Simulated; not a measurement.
# Amorphous 63TiO₂–37HfO₂ (mol %): pair distribution functions

Amorphous 63TiO₂–37HfO₂ (mol %) at 5.41 g/cm³. 90 atoms were melted at 5000 K with the pair potential of Pedone and co-workers (2006) and cooled to 300 K at 200 K/ps; then Hf took the place of Zr. After that the atoms were relaxed with RPBE in the fixed cell. At this density RPBE finds a pressure of 1.8 GPa: the cell would rather grow. g(r) compares the number of pairs at each distance with that of a uniform spread of atoms; distances are smeared by 0.07 Å.

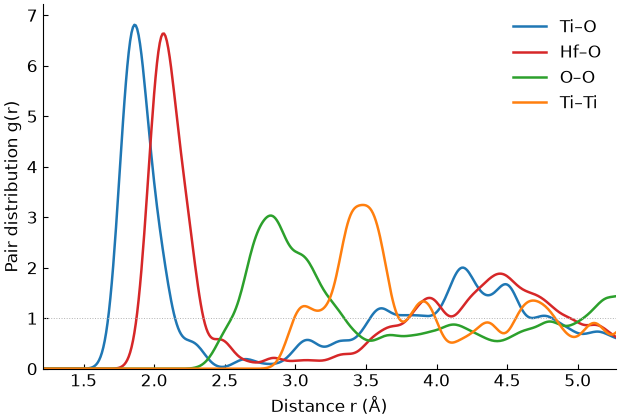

The Ti–O bonds average 1.93 Å, with a spread of 0.13 Å. Any cutoff between 2.34 and 2.60 Å counts the same neighbours: 4.84 for each Ti atom on average. g(r) of Hf–O peaks at 2.1 Å. Counted to 2.7 Å, a Hf atom has 6.1 O neighbours on average, and 0.1 Å less makes that 6.0. The curves end at 5.3 Å, half the width of the periodic box.

Unless a measurement is named, the values are calculated.

Cost of the run (relaxation of atoms, RPBE, Hf11Ti19O60, 90 atoms, k-mesh 1×1×1, cutoff 420 eV): 3.6 min of wall time on 4 threads of AMD EPYC 9R14 (Zen 4), shared host.
